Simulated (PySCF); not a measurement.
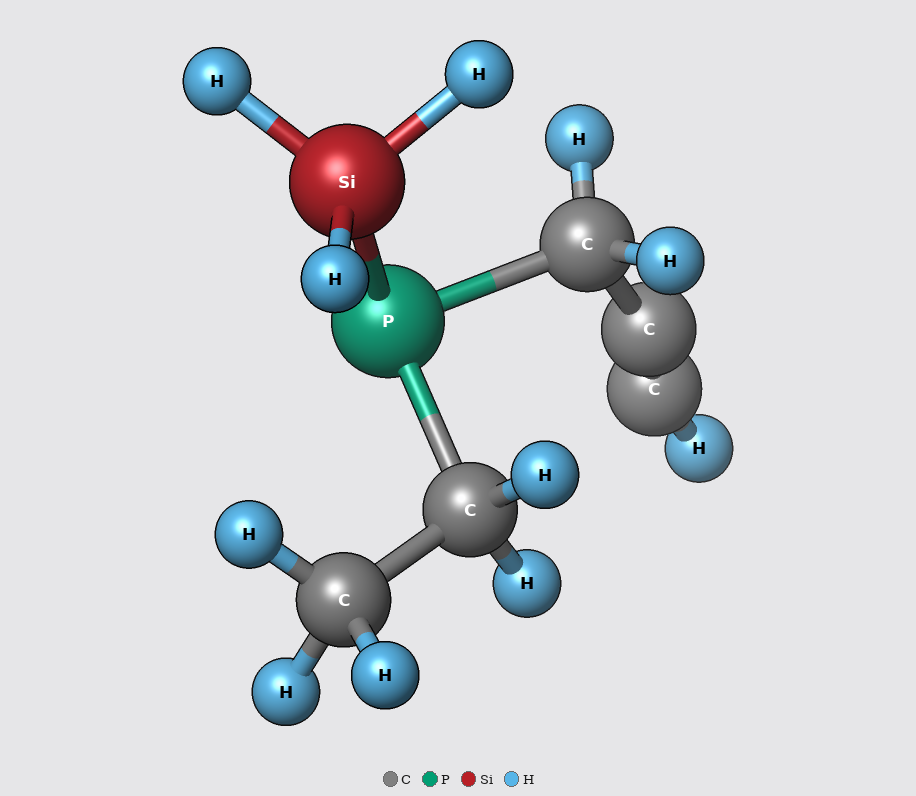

Geometry: a frame of a GFN2-xTB molecular-dynamics simulation, not a minimum. Level of theory: PBE0/pcSseg-1, gas phase (PySCF 2.14.0).

Question: Estimate the HOMO energy (Kohn–Sham orbital).

Answer: −6.85 eV.

Question: What is the dipole moment?

Answer: 1.33 D.

Question: Estimate the LUMO energy (Kohn–Sham orbital).

Answer: −0.63 eV.

The PBE0/pcSseg-1 NMR shielding run behind this (18 atoms in its input) took 70 s of wall time on one thread (processor not recorded).
